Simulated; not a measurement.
The structure in question:

```
Ni
1.0
     3.51636    0.00000    0.00000
     0.00000    3.51636    0.00000
     0.00000    0.00000    3.51636
Ni
4
Direct
  0.00000 0.00000 0.00000
  0.00000 0.50000 0.50000
  0.50000 0.00000 0.50000
  0.50000 0.50000 0.00000
```

Describe what this structure looks like.

The element is nickel. The atoms follow space group Fm-3m (No. 225); the Bravais lattice is face-centred cubic. Among the common structure types it is face-centred cubic (Cu type). The cell holds four atoms. Ni is linked to twelve Ni in a cuboctahedral arrangement at 2.49 Å. The bonds build a three-dimensional framework.

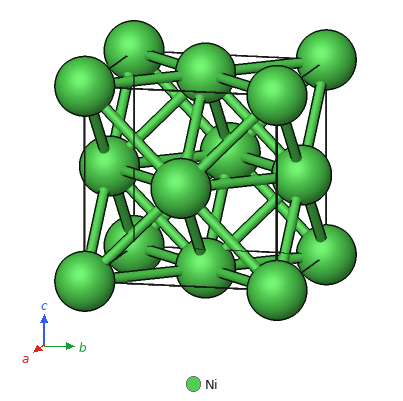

We look at a ball-and-stick model of the crystal slightly off an axis. The conventional unit cell is drawn as a box.

The structure was taken from the standard structure of this element. The cell was then strained or its atoms displaced on purpose. It went into a calculation with the program.

Time and hardware: a run of the PBE single point with spin-orbit coupling behind this took 51 s (wall time) on 4 threads (processor not recorded). The program was a development build.
